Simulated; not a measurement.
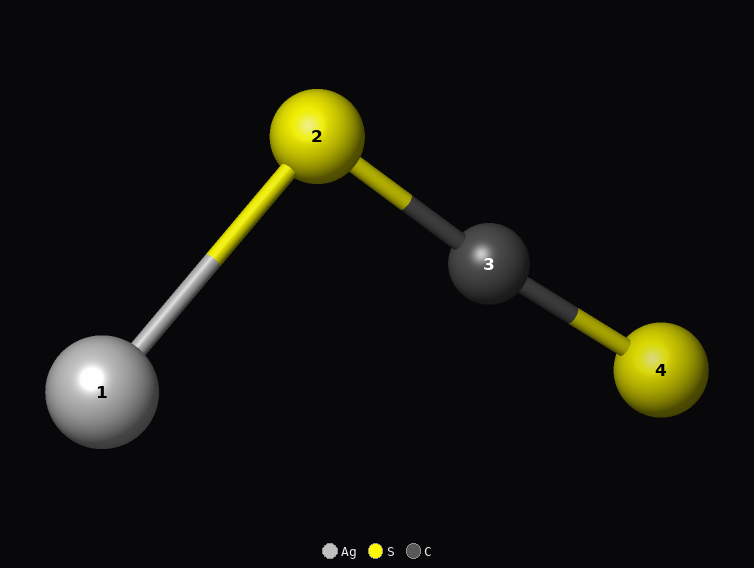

State: charge +1, singlet. The computed structure is the end point of a PBE0-D4/def2-TZVP optimisation.

Which atoms are bonded, and how long are the bonds?

```csv
bond,length (Å)
Ag1–S2,2.431
S2–C3,1.591
C3–S4,1.519
```

A run of the PBE0-D4/def2-TZVP relaxation behind this (4 atoms in its input) took 14 s on 4 threads of Arm Neoverse V1. The host was shared, so the time is rough. The program was a development build.
